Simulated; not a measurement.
# Band structure of puckered PbS monolayer

Puckered PbS monolayer, a = 4.206 Å in the plane. The plot shows bands computed with PBE (a plane-wave cutoff of 420 eV and 10 × 10 × 1 k-points). Zero is the top of the valence band.

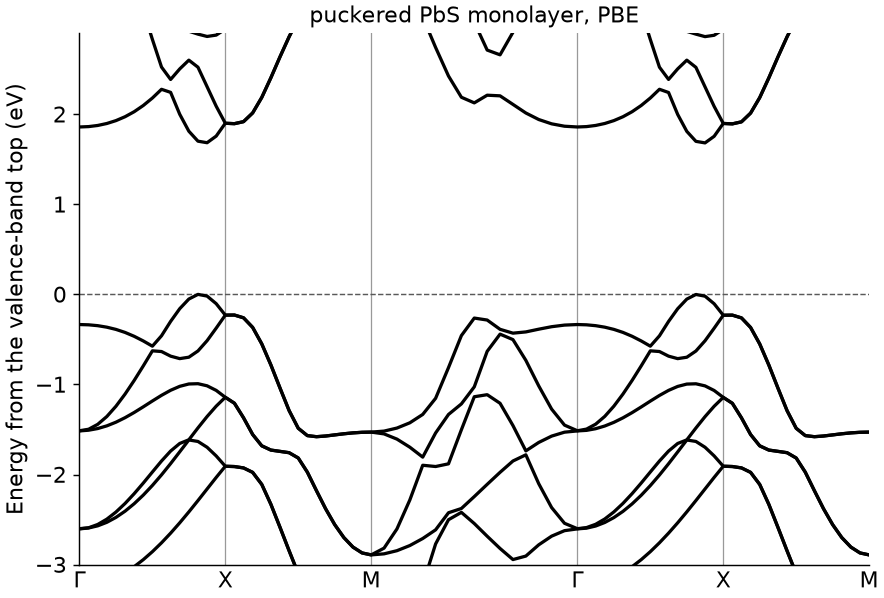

**Where on the path is the highest filled state?** Between X and Γ (about 19 % of the way from X).

**Where does the lowest empty state lie?** Between X and Γ (about 13 % of the way from X).

**Is the gap on this path direct, and how large is it?** Indirect, 1.68 eV; the smallest vertical gap is 1.70 eV.

Gaps from PBE tend to fall short of measured ones, often by a third or more. Spin–orbit coupling is left out.

Measured cost: 15 s on 2 threads of Intel Xeon 6975P-C (Granite Rapids), shared host (SCF, bands and DOS, PBE-D3(BJ), PbS, 4 atoms, k-mesh 10×10×1, cutoff 420 eV).
